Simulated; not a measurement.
# FH3Si···CH4O···HF: what the fields show

Input

```
crystal:
  periodic: [false, false, false]
  atoms:
    - { symbol: Si, position_ang: [-0.286547, 1.086367, 1.808371] }
    - { symbol: O, position_ang: [-0.776686, -0.947976, -0.430688] }
    - { symbol: C, position_ang: [-0.587113, -0.292222, -1.656497] }
    - { symbol: H, position_ang: [-1.288264, 1.621794, 0.850986] }
    - { symbol: H, position_ang: [0.008584, 2.108262, 2.854871] }
    - { symbol: H, position_ang: [-0.696468, -0.192168, 2.442912] }
    - { symbol: H, position_ang: [2.094717, -0.782483, -0.046828] }
    - { symbol: F, position_ang: [1.155825, 0.865034, 1.008959] }
    - { symbol: H, position_ang: [-0.068401, -1.60117, -0.340293] }
    - { symbol: F, position_ang: [2.102219, -1.577269, -0.492671] }
    - { symbol: H, position_ang: [-1.378095, 0.467214, -1.75788] }
    - { symbol: H, position_ang: [0.389161, 0.222203, -1.720176] }
    - { symbol: H, position_ang: [-0.668931, -0.977685, -2.521067] }
basis:
  gaussian: { orbitals: def2-SVP }
hamiltonian:
  xc: pbe0
  dispersion: d4
relax:
  f_tol: 0.03
  max_steps: 50
output:
  orbitals: {}
```

Command:

```sh
dft run input.yaml --threads 2 --pin off --max-ram 3072MiB --backend cpu --events-out ev --progress --plain --runs-dir out
```

The fields are those of the relaxed geometry.

Method: RKS PBE0-D4/def2-SVP.

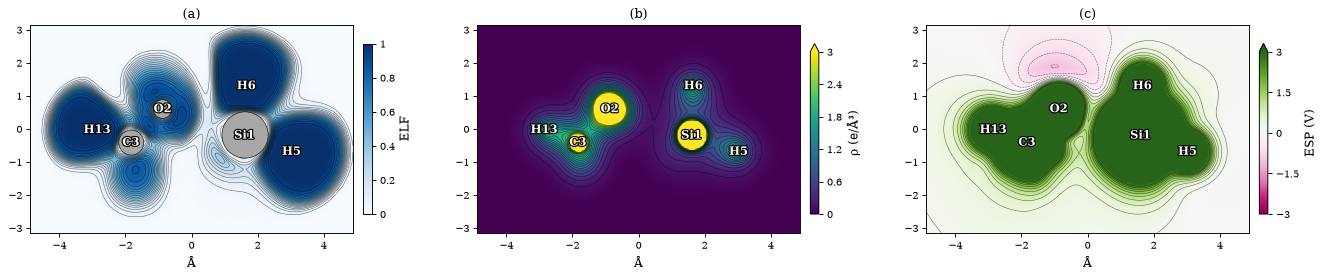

Figure 1. (a) ELF; (b) electron density; (c) molecular electrostatic potential on the plane of atoms H5, Si1 and H6. Grey discs cover the atomic cores in the ELF map.

What does the map show?

Answer.
- The plane passes through Si, O, C and H nuclei.
- C–O (1.40 Å): ρ is about 2.1 e/Å³ halfway, with its minimum of 1.8 e/Å³ about 0.5 Å from C; the ELF peaks at about 0.90 between the atoms, as expected for a polar covalent bond.
- C–H (1.10 Å): ρ at the midpoint is about 1.9 e/Å³; the ELF climbs to about 1 towards the hydrogen, as it does in any bond to H; a covalent bond by its length.
- Si–H (1.48 Å): the density is about 0.8 e/Å³ at the midpoint; the ELF climbs to about 1 towards the hydrogen.
- The ELF also peaks beside O2, away from the bonds: lone-pair regions.
- Outside the dense part of the complex the potential is most negative (−1.0 V) near O2.

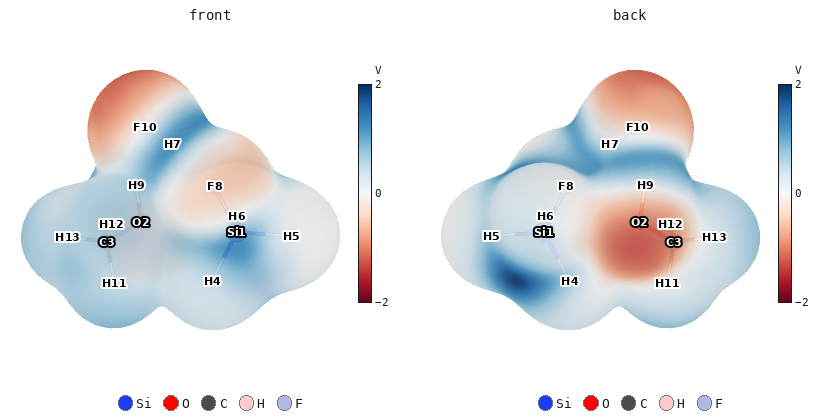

Figure 2. The electrostatic potential painted on the density surface at 0.002 e/bohr³, seen from the front and from behind; red is negative and blue positive.

Describe the electrostatic potential map.

Answer. The most negative region (about −1.3 V, or −30 kcal/mol for a unit charge) lies over O2, the most positive (about +1.7 V, or +39 kcal/mol for a unit charge) over Si1. O2 is a likely acceptor of a hydrogen bond.

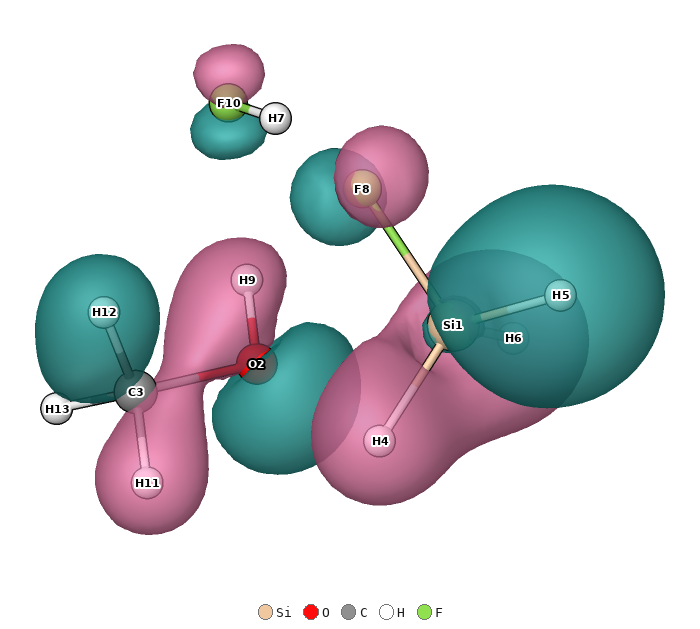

Figure 3. The HOMO−1 at ±0.1 Å⁻³ᐟ² (teal and pink are the two phases), seen at a tilt.

What is the character of this orbital?

Answer. It lies mainly on Si1 (about 25 %), H5 (about 25 %), O2 (about 20 %) and H6 (about 10 %). Its energy is −9.20 eV.

Time and hardware: the PBE0-D4/def2-SVP relaxation behind this (13 atoms in its input) took 26 s of wall time on 2 threads of Arm Neoverse V1, with a peak memory of 0.26 GiB. The host was shared, and the program was a development build.
